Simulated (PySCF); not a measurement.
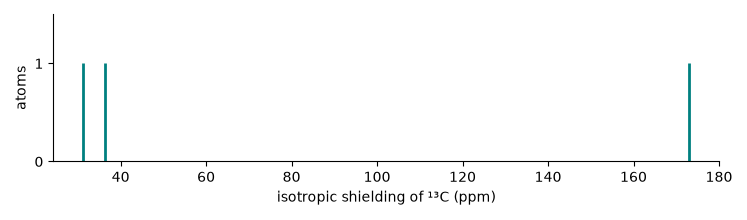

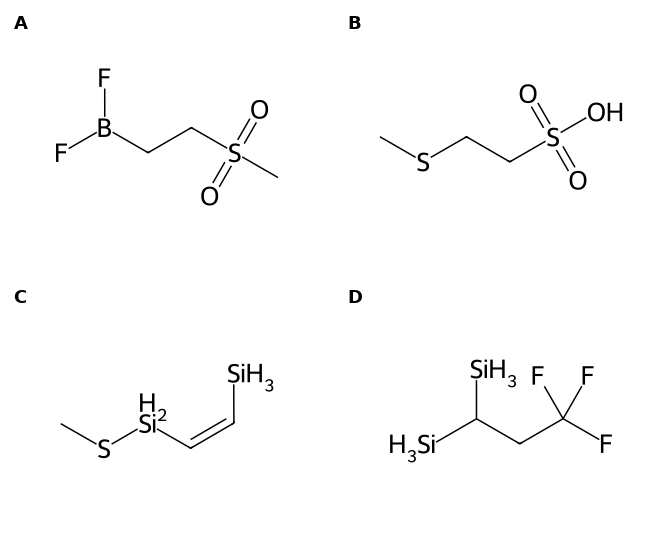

The sticks are computed shieldings of one of the molecules, for one fixed geometry (GFN2-xTB) with near-equal lines merged to their mean. Low shielding means a high chemical shift. Method: GIAO PBE0/pcSseg-1 NMR shielding, non-relativistic, gas phase (PySCF 2.14.0).

### Which molecule gives this pattern?

C, `CS[SiH2]/C=C\[SiH3]`. Its 3 C atoms give lines at 31.3, 36.3, 173.0 ppm.

The geometry is semi-empirical. Around Si such bond lengths and angles can be off by a tenth of an ångström or more and by several degrees, and values that hang on the shape move with them.

Run times: 4 timed runs behind this (PBE0/pcSseg-1 NMR shielding; inputs of 16 to 17 atoms) needed 25 to 31 s of wall time each, on one thread of Arm Neoverse V1 or Arm Neoverse V2. The hosts were shared with other jobs.
